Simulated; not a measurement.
The electronic bands computed for armchair SiC nanoribbon (N = 5, H edges).

Computed with an electronic-structure code: DFT PBE, plane waves, PAW; relaxation at a fixed period. Settings: stretch 0.96, cutoff 420 eV, 1×1×12 k-mesh, Fermi-Dirac occupations, smearing width 0.05 eV, PAW set soft 2. Values taken over the cell's volume include its vacuum. The program's warnings: stress SCF threshold loose.

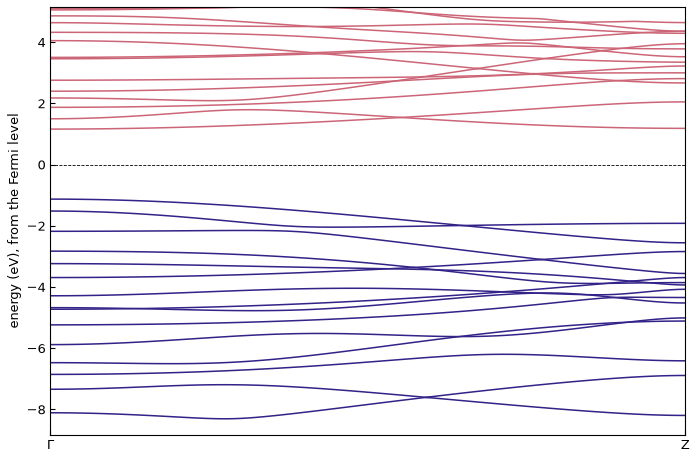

Electronic bands along the path; lines of filled and empty bands in two colours.

Question: What does this show?

The 44 valence electrons fill 22 bands exactly, which allows a gap. On this path the gap is direct, 2.29 eV, with the valence top at Γ and the conduction bottom at Γ.

Electronic bands along the path, in eV, zero at the Fermi level:

```csv
point,band 19,band 20,band 21,band 22,band 23,band 24,band 25,band 26
Γ,-2.83,-2.18,-1.52,-1.13,1.16,1.50,1.87,2.18
Z,-3.56,-2.84,-2.55,-1.92,1.19,2.05,2.67,2.81
```

Run time: 41 s on 4 threads of Arm Neoverse V1, shared host (relaxation of atoms and bands, PBE, Si5H4C5, 14 atoms, k-mesh 1×1×12, cutoff 420 eV).

[Logs are printed without paths, hosts, clocks, repeated set-up lines and the standing remarks that a program may print on its own settings, such as how far it seeks lower states.]

[Hosts, paths, dates, database ids (printed as entryN), source tags and the programs' standing remarks are cut or masked in the printed files.]
